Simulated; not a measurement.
# Zr5N: single-point calculation

System: Zr5N (P6/mmm, 6 atoms in the cell).
Method: DFT PBE, scalar-relativistic, plane waves, PAW, spin-polarised.

The structure was made by a generator, so it may or may not be a known phase. Figures and captions count atoms from 1; the log counts them from 0 in places.

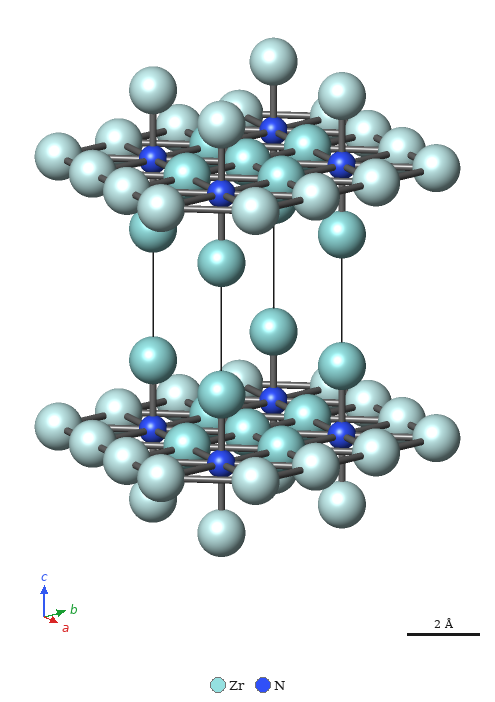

The structure (ball-and-stick view of the cell of the calculation, seen slightly off an axis; neighbours outside the cell are drawn fainter). Near neighbours in the crystal (not all of them lie inside the picture): Zr has 2 N at 2.69 Å and 4 Zr at 2.69 Å; Zr has 1 N at 1.98 Å; N has 8 Zr at 1.98 to 2.69 Å.

## Results in brief

```tsv
quantity	value
outcome	converged
space group (tolerance 0.01 Å)	P6/mmm (191)
electrons treated	65
free energy	−21298.0697 eV
Fermi energy	7.448 eV
gap on the k-point mesh	none (metallic)
net moment of the cell	0.71 μB
integrated absolute moment	0.90 μB
pressure	0.19 GPa
largest force (length of the vector)	0.127 eV/Å
hardware	1 thread of Intel Xeon @ 2.90GHz (Ice Lake), 192 GiB of memory available, shared host
wall time	25 s
peak memory	0.59 GiB
```

## The input
```yaml
crystal:
  lattice:
    - [5.3785055395, 0.0, 0.0]
    - [-2.6892527698, 4.6579224316, 0.0]
    - [0.0, 0.0, 7.7384643738]
  atoms:
    - { symbol: Zr, position: [0.5, 0.0, 0.0], spin: 1.0 }
    - { symbol: Zr, position: [0.0, 0.5, 0.0], spin: 1.0 }
    - { symbol: Zr, position: [0.5, 0.5, 0.0], spin: 1.0 }
    - { symbol: Zr, position: [0.0, 0.0, 0.7437104933], spin: 1.0 }
    - { symbol: Zr, position: [0.0, 0.0, 0.2562895067], spin: 1.0 }
    - { symbol: "N", position: [0.0, 0.0, 0.0] }
basis:
  ecutwfc: 420
kpoints:
  mp_grid: { grid: [6, 6, 2] }
hamiltonian:
  xc: pbe
scf:
  occupations: { method: gaussian, width: 0.1 }
  lower_state_search: "off"
output:
  forces: true
  stress: true
  eigenvalues: true
  populations: true
magnetization:
  spin_polarized: true
```

Command:
```bash
dft run input.yaml --threads 1 --pin off --max-ram 2560MiB --backend cpu --events-out ev --progress --plain --runs-dir out
```

## Log
```
Engine: dft, x86_64-unknown-linux-gnu
Pseudopotentials: kind: paw
Pseudopotential: Zr, paw, valence charge 12, recommended cutoff 420 eV (normal), Zr.paw
Pseudopotential: N, paw, valence charge 5, recommended cutoff 420 eV (normal), N.paw
Functional definition: PBE
  parameter kappa = 0.804
  parameter beta = 0.06672455060314922
  exchange = pbe_x(kappa = kappa, mu = beta*pi^2/3)
  correlation = pbe_c(beta = beta)
Crystal: 6 atoms, lattice volume = 193.869 Å³
Basis set: ecut = 420 eV, 3751 PW (Γ), exchange–correlation on 72×72×108 points (8 copies of the dense FFT grid, shifted against one another)
Bands: 42, of which v1, the nominal top of the filled ones, is band 33 counted from 1 (32 counted from 0)
Symmetry: 24 space group operations
Space group: P6/mmm (ITA 191), of the structure as read, at distance tolerance 5.8e-5 Å
Magnetic group: BNS 191.233 (UNI 1463), of the structure as read, at distance tolerance 5.8e-5 Å
k-points: 14 of 72
Non-local potential: Zr, projectors of the file, l = 0: 3, l = 1: 2, l = 2: 2, l = 3: 2
Non-local potential: N, projectors of the file, l = 0: 2, l = 1: 2, l = 2: 1
PAW form: soft (Blöchl's): semilocal exchange-correlation on the pseudo side does not see the compensation charge
PAW one-centre angular grid: Zr, 590 points (default); XC on 64 Gauss nodes
PAW one-centre angular grid: N, 110 points (default); XC on 64 Gauss nodes
Initial density: superposition of atomic densities (chi_scale 0.1, normalization cell, long waves kept (reshape's long-wave potential 0.15 eV rms))
Starting moments: Σ|m| = 5 μB on 5 of 6 sites
Initial wavefunctions: pseudopotential atomic-orbital guess
Functional: x = pbe(κ = 0.804, μ = 0.2195149727645171), c = pbe(β = 0.06672455060314922)
SCF iter   1: F=—  HF=-21305.185542 eV  |F-HF|=—  |Δ(HF+E_count)|=         —  Δρ=4.74e-2 (↑4.26e-2 ↓4.74e-2)  dr2=5.70e1  dr2_m=1.28e0  M=1.177 μB ∫|m|=1.248 μB  β_m=0.30  ethr=3.10e-3  ⟨swp⟩=7.3  Hψ=4845  notcnv=0
preconditioner: auto → Kerker (q_TF=auto, 2.274 Å⁻¹)  [metal: Δε(μ)=0.087 eV  Ē_g=5.039 eV  σ=0.100 eV  W_gap=0.43  n_scr=34 (ndim 8)  ℏωp=13.3 eV  f_vac=0.127  D(μ)=4.55/eV (n_scr^D=22)]
spin=Collinear: Kerker preconditioning applied to the charge; magnetization (m = ρ↑ − ρ↓) channel mixes plain (no charge-response kernel on spin).
SCF iter   2: F=—  HF=-21300.792163 eV  |F-HF|=—  |Δ(HF+E_count)|=    4.39e0  Δρ=3.12e-2 (↑2.67e-2 ↓3.12e-2)  dr2=2.25e1  dr2_m=7.02e-1  M=0.834 μB ∫|m|=0.913 μB  β_m=0.30  ethr=3.10e-3  ⟨swp⟩=3.0  Hψ=2016  notcnv=0  defer=86
SCF iter   3: F=—  HF=-21298.629057 eV  |F-HF|=—  |Δ(HF+E_count)|=    2.16e0  Δρ=1.82e-2 (↑1.82e-2 ↓1.80e-2)  dr2=3.60e0  dr2_m=2.97e-1  M=1.233 μB ∫|m|=1.299 μB  β_m=0.30  ethr=3.10e-3  ⟨swp⟩=3.7  Hψ=2237  notcnv=0  defer=66
SCF iter   4: F=—  HF=-21298.438280 eV  |F-HF|=—  |Δ(HF+E_count)|=   1.91e-1  Δρ=1.49e-2 (↑1.26e-2 ↓1.49e-2)  dr2=4.48e0  dr2_m=2.25e-1  M=0.597 μB ∫|m|=0.663 μB  β_m=0.30  ethr=3.10e-3  ⟨swp⟩=2.9  Hψ=1931  notcnv=0  defer=57
SCF iter   5: F=—  HF=-21298.051299 eV  |F-HF|=—  |Δ(HF+E_count)|=   3.87e-1  Δρ=1.17e-2 (↑1.17e-2 ↓8.97e-3)  dr2=9.63e-1  dr2_m=9.77e-2  M=0.757 μB ∫|m|=0.809 μB  β_m=0.30  ethr=3.10e-3  ⟨swp⟩=3.5  Hψ=2011  notcnv=0  defer=50
SCF iter   6: F=—  HF=-21298.050330 eV  |F-HF|=—  |Δ(HF+E_count)|=   9.68e-4  Δρ=7.36e-3 (↑6.44e-3 ↓7.36e-3)  dr2=8.36e-1  dr2_m=6.28e-2  M=0.619 μB ∫|m|=0.665 μB  β_m=0.30  ethr=1.48e-3  ⟨swp⟩=2.2  Hψ=1612  notcnv=0  defer=56
SCF iter   7: F=—  HF=-21298.014624 eV  |F-HF|=—  |Δ(HF+E_count)|=   3.57e-2  Δρ=5.24e-3 (↑5.24e-3 ↓4.69e-3)  dr2=3.28e-1  dr2_m=2.60e-2  M=0.813 μB ∫|m|=0.852 μB  β_m=0.30  ethr=1.29e-3  ⟨swp⟩=2.0  Hψ=1511  notcnv=0  defer=56
SCF iter   8: F=—  HF=-21298.009911 eV  |F-HF|=—  |Δ(HF+E_count)|=   4.71e-3  Δρ=4.03e-3 (↑3.17e-3 ↓4.03e-3)  dr2=3.46e-2  dr2_m=1.83e-2  M=0.761 μB ∫|m|=0.797 μB  β_m=0.30  ethr=5.04e-4  ⟨swp⟩=1.3  Hψ=1219  notcnv=0  defer=49
SCF iter   9: F=—  HF=-21298.023023 eV  |F-HF|=—  |Δ(HF+E_count)|=   1.31e-2  Δρ=3.12e-3 (↑2.58e-3 ↓3.12e-3)  dr2=1.85e-2  dr2_m=1.26e-2  M=0.720 μB ∫|m|=0.755 μB  β_m=0.30  ethr=5.33e-5  ⟨swp⟩=2.0  Hψ=1515  notcnv=0  defer=49
Mixer restart at iter 9: flushing history
spin-set hold released at iteration 9 (site moments contracting): the magnetisation degrees of freedom join the quasi-Newton model from the next iteration; the mixer history was flushed
SCF iter  10: F=—  HF=-21298.033865 eV  |F-HF|=—  |Δ(HF+E_count)|=   1.08e-2  Δρ=2.33e-3 (↑2.03e-3 ↓2.33e-3)  dr2=5.09e-3  dr2_m=7.75e-3  M=0.720 μB ∫|m|=0.756 μB  β_m=0.64  ethr=2.84e-5  ⟨swp⟩=1.8  Hψ=1229  notcnv=0  defer=49
SCF iter  11: F=—  HF=-21298.057371 eV  |F-HF|=—  |Δ(HF+E_count)|=   2.35e-2  Δρ=1.18e-3 (↑8.06e-4 ↓1.18e-3)  dr2=6.10e-3  dr2_m=1.51e-3  M=0.691 μB ∫|m|=0.740 μB  β_m=0.81  ethr=7.83e-6  ⟨swp⟩=2.5  Hψ=2068  notcnv=0  defer=49
SCF iter  12: F=—  HF=-21298.067259 eV  |F-HF|=—  |Δ(HF+E_count)|=   9.89e-3  Δρ=5.53e-4 (↑3.43e-4 ↓5.53e-4)  dr2=3.16e-3  dr2_m=2.53e-4  M=0.698 μB ∫|m|=0.788 μB  β_m=0.90  ethr=7.83e-6  ⟨swp⟩=2.2  Hψ=1891  notcnv=0  defer=49
SCF iter  13: F=—  HF=-21298.069001 eV  |F-HF|=—  |Δ(HF+E_count)|=   1.74e-3  Δρ=3.02e-4 (↑1.94e-4 ↓3.02e-4)  dr2=2.02e-3  dr2_m=4.56e-5  M=0.706 μB ∫|m|=0.836 μB  β_m=0.95  ethr=4.86e-6  ⟨swp⟩=2.0  Hψ=1481  notcnv=0  defer=49
SCF iter  14: F=—  HF=-21298.069324 eV  |F-HF|=—  |Δ(HF+E_count)|=   3.24e-4  Δρ=2.56e-4 (↑1.84e-4 ↓2.56e-4)  dr2=3.84e-4  dr2_m=2.51e-5  M=0.714 μB ∫|m|=0.903 μB  β_m=0.84  ethr=3.11e-6  ⟨swp⟩=2.1  Hψ=1523  notcnv=0  defer=47
SCF iter  15: F=—  HF=-21298.069365 eV  |F-HF|=—  |Δ(HF+E_count)|=   4.04e-5  Δρ=7.51e-5 (↑5.95e-5 ↓7.51e-5)  dr2=5.62e-5  dr2_m=4.45e-6  M=0.713 μB ∫|m|=0.895 μB  β_m=0.92  ethr=5.90e-7  ⟨swp⟩=2.0  Hψ=1476  notcnv=0  defer=47
SCF iter  16: F=—  HF=-21298.069652 eV  |F-HF|=—  |Δ(HF+E_count)|=   2.87e-4  Δρ=2.76e-5 (↑2.76e-5 ↓1.78e-5)  dr2=1.06e-5  dr2_m=4.78e-7  M=0.712 μB ∫|m|=0.897 μB  β_m=0.96  ethr=8.64e-8  ⟨swp⟩=2.0  Hψ=1933  notcnv=0  defer=47
SCF iter  17: F=—  HF=-21298.069657 eV  |F-HF|=—  |Δ(HF+E_count)|=   4.65e-6  Δρ=1.66e-5 (↑1.50e-5 ↓1.66e-5)  dr2=9.41e-7  dr2_m=3.53e-7  M=0.713 μB ∫|m|=0.898 μB  β_m=0.98  ethr=1.64e-8  ⟨swp⟩=2.0  Hψ=1383  notcnv=0  defer=47
iter 18 did not close the SCF: its close was put off for a magnetic moment that had not settled (scf_convergence_deferred on its scf_iter line)
SCF iter  18: F=-21298.069659 eV  HF=-21298.069659 eV  |F-HF|=2.76e-8  |Δ(HF+E_count)|=   2.30e-6  Δρ=4.50e-6 (↑4.50e-6 ↓3.52e-6)  dr2=7.00e-8  dr2_m=2.35e-8  M=0.713 μB ∫|m|=0.895 μB  β_m=0.99  ethr=1.54e-10  ⟨swp⟩=11.9  Hψ=6313  notcnv=0
iter 19 did not close the SCF: its close was put off for a magnetic moment that had not settled (scf_convergence_deferred on its scf_iter line)
SCF iter  19: F=-21298.069659 eV  HF=-21298.069659 eV  |F-HF|=5.75e-9  |Δ(HF+E_count)|=   1.11e-7  Δρ=1.14e-6 (↑1.14e-6 ↓1.09e-6)  dr2=3.12e-9  dr2_m=1.74e-9  M=0.713 μB ∫|m|=0.894 μB  β_m=0.99  ethr=1.08e-10  ⟨swp⟩=1.8  Hψ=3751  notcnv=0
SCF iter  20: F=-21298.069659 eV  HF=-21298.069659 eV  |F-HF|=4.84e-10  |Δ(HF+E_count)|=   1.01e-8  Δρ=2.87e-7 (↑2.87e-7 ↓2.33e-7)  dr2=2.95e-10  dr2_m=7.60e-11  M=0.713 μB ∫|m|=0.894 μB  ethr=4.80e-12  ⟨swp⟩=1.0  Hψ=3396  notcnv=0
SCF 1 converged in 20 iterations: F = -21298.069659 eV  dr2 = 2.95e-10
  greatest PAW one-centre occupation: 0.996 electrons in one spin orbital (limit 2), on the Zr atom at site 2 (counted from 0), in its partial waves of l = 0
```

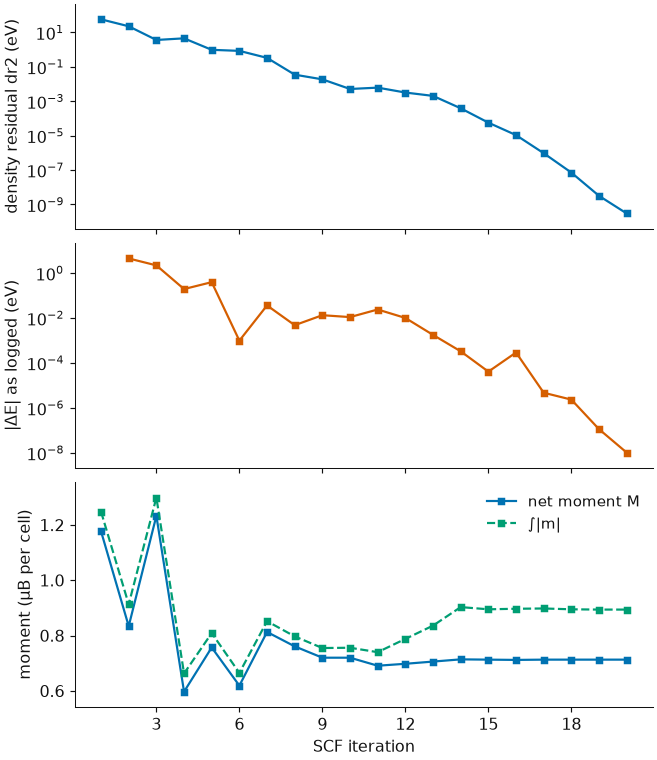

Convergence of the self-consistent field: density residual dr2, size of the energy change and magnetic moment against the SCF iteration. The residual falls almost steadily, with no more than small rises. The net moment goes from 1.2 to 0.7 μB per cell.

```
SCF converged after 20 iterations
Magnetization: 0.7127 μB (32.8564 up, 32.1436 down)
Absolute magnetization: 0.8950 μB (∫|ρ↑−ρ↓|, with the PAW one-centre terms)
Spin contamination: 0.0865 ħ² per cell (⟨S²⟩ above its minimum at these occupations)
Per-site moments (μB) at R_I (Å): [(-0.009581130423880431, 1.1093167675215978), (-0.00958113042388053, 1.1093167675215978), (-0.009581130423880448, 1.1093167675215978), (0.07884252993604939, 0.8181059770028996), (0.07884252993604937, 0.8181059770028997), (-0.01829823971297921, 0.8181059770028996)]
Free energy (F): -21298.069659 eV
Harris-Foulkes:  -21298.069659 eV  (|F-HF|=4.84e-10)
Internal energy: -21298.040865 eV  (E = F + TS)
E sigma→0 (E₀):  -21298.055262 eV
Entropy (-TS):   -0.028794 eV (-4.799 meV/atom)
Fermi energy:    7.448114 eV
--- Per-component energies (eV) ---
  E_band       = -888.234836
  E_kinetic    = 1797.000623
  E_local      = -7779.207629  (includes V_loc(G=0)·N_el)
  E_nonlocal   = 454.523958
  E_hartree    = 3044.294995
  E_xc         = -864.070631
  E_vxc        = -1025.523168  (∫ρ·V_xc dr)
  E_paw        = -14899.514001  (= ΣΔE_a)
  E_vpaw       = -423.618271  (= ΣTr[D̂ρ^β])
  E_aug_tail   = 0.000220  (compensation charges beyond the density's cutoff)
  E_ewald      = -3051.068400
  E_smearing   = -0.028794  (= −TS)
  E_closure    = -0.000000  (closes the sum)
  Σ components = -21298.069659   (vs F -21298.069659, Δ=0.00e0)
--- Forces (eV/Å), atoms counted from 1 ---
  atom   1  Zr    -0.00000000    -0.00000000     0.00000000
  atom   2  Zr    -0.00000000     0.00000000     0.00000000
  atom   3  Zr     0.00000000     0.00000000     0.00000000
  atom   4  Zr     0.00000000    -0.00000000    -0.12675939
  atom   5  Zr    -0.00000000     0.00000000     0.12675939
  atom   6  N      0.00000000    -0.00000000     0.00000000
  max |Σ_I F_I| component: 5.55e-17 eV/Å
--- Stress (GPa, compression-positive) ---
        0.122031       0.000000      -0.000000
        0.000000       0.122031      -0.000000
       -0.000000      -0.000000       0.311660
  P = ⅓ Tr σ = 0.1852 GPa (1.852 kbar)
--- Band table (eV; the first three rows and the last of 28) ---
  k-point 0 ↑: bands = ["-42.2114", "-42.2051", "-41.0587", "-40.5789", "-40.5789", "-20.5738", "-20.5278", "-20.3563", "-20.3009", "-20.3009", "-20.2411", "-20.2411", "-19.6016", "-19.6016", "-19.0672", "-18.6500", "-18.6500", "-18.1932", "-17.7635", "-17.7635", "-7.2796", "2.9844", "2.9844", "2.9883", "3.8762", "4.8697", "5.6337", "5.6337", "5.6814", "6.1994", "6.1994", "6.2672", "6.5637", "7.7740", "7.7740", "8.0611", "8.0611", "8.4771", "9.1618", "9.1618", "9.9009", "9.9009"]
  k-point 1 ↑: bands = ["-42.2085", "-42.2080", "-41.0587", "-40.5789", "-40.5789", "-20.5738", "-20.4785", "-20.4070", "-20.2967", "-20.2967", "-20.2457", "-20.2457", "-19.6012", "-19.6012", "-19.0679", "-18.6500", "-18.6500", "-18.1932", "-17.7635", "-17.7635", "-7.2541", "2.5803", "3.0085", "3.0085", "3.9694", "5.1466", "5.4843", "5.6469", "5.6469", "5.6761", "6.1225", "6.1225", "7.8922", "7.8922", "7.8967", "7.8967", "8.1136", "8.1924", "8.8380", "8.8380", "10.4294", "10.4294"]
  k-point 2 ↑: bands = ["-42.2112", "-42.2051", "-41.0319", "-40.6089", "-40.5792", "-20.5441", "-20.4464", "-20.3546", "-20.2916", "-20.2857", "-20.2452", "-20.2423", "-19.5810", "-19.5169", "-19.0417", "-18.6752", "-18.6489", "-18.2737", "-17.9584", "-17.7982", "-7.2209", "2.5529", "2.8273", "2.9523", "4.2199", "5.1316", "5.7806", "5.8974", "6.0915", "6.0984", "6.3334", "6.6096", "6.7383", "7.6162", "7.9771", "8.0185", "8.1809", "8.6311", "8.9928", "9.1109", "9.6055", "9.9086"]
  k-point 13 ↓: bands = ["-42.0976", "-42.0976", "-40.8326", "-40.8326", "-40.5870", "-20.3709", "-20.2115", "-20.1558", "-20.1558", "-20.1523", "-20.1523", "-19.5749", "-19.5749", "-19.2973", "-18.8687", "-18.8687", "-18.6620", "-18.6314", "-18.6314", "-18.1407", "-6.9923", "1.9579", "1.9579", "2.6121", "6.2194", "6.4261", "6.4261", "6.8056", "6.8056", "7.2350", "7.2690", "7.4092", "7.4092", "7.5157", "7.5157", "8.3626", "8.3626", "8.6638", "8.8872", "8.8872", "9.3279", "9.3279"]
--- Löwdin populations: 6 sites ---
  site symbol       q [e]    m [muB]
     0     Zr     11.9558    -0.0112
     1     Zr     11.9558    -0.0112
     2     Zr     11.9558    -0.0112
     3     Zr     11.6078     0.3601
     4     Zr     11.6078     0.3601
     5      N      5.4908    -0.0098
  spilling = 0.006555 (of n_electrons = 65.000000)
```

## File populations.tsv
```
# site	symbol	l	j	q_up	q_dn
# orbitals = lowdin
# n_electrons = 65.000000
# spilling = 0.006555
0	Zr	0_4S	-	0.959459	0.958932
0	Zr	0_5S	-	0.366625	0.355122
0	Zr	1_4P	-	2.966035	2.965885
0	Zr	2_4D	-	1.680178	1.703607
1	Zr	0_4S	-	0.959459	0.958932
1	Zr	0_5S	-	0.366625	0.355122
1	Zr	1_4P	-	2.966035	2.965885
1	Zr	2_4D	-	1.680178	1.703607
2	Zr	0_4S	-	0.959459	0.958932
2	Zr	0_5S	-	0.366625	0.355122
2	Zr	1_4P	-	2.966035	2.965885
2	Zr	2_4D	-	1.680178	1.703607
3	Zr	0_4S	-	0.984948	0.984788
3	Zr	0_5S	-	0.531302	0.441597
3	Zr	1_4P	-	2.983999	2.983199
3	Zr	2_4D	-	1.483696	1.214244
4	Zr	0_4S	-	0.984948	0.984788
4	Zr	0_5S	-	0.531302	0.441597
4	Zr	1_4P	-	2.983999	2.983199
4	Zr	2_4D	-	1.483696	1.214244
5	N	0_2S	-	0.779071	0.756459
5	N	1_2P	-	1.961441	1.993862
```

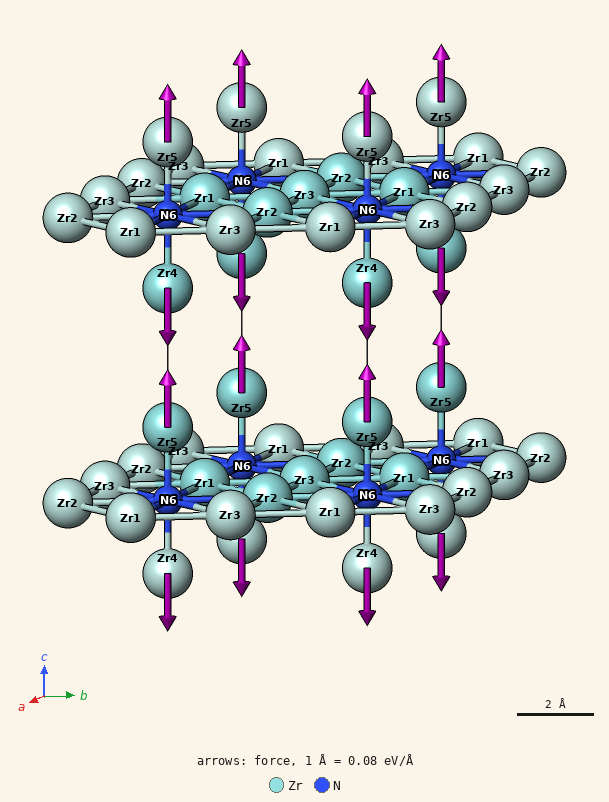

Forces on the atoms as pink arrows (ball-and-stick view of the cell of the calculation, seen slightly off an axis; neighbours outside the cell are drawn fainter; atoms are numbered from 1 in the order of the input). The largest act on Zr4, Zr5 (0.13 eV/Å). The geometry is not a stationary point of this energy.
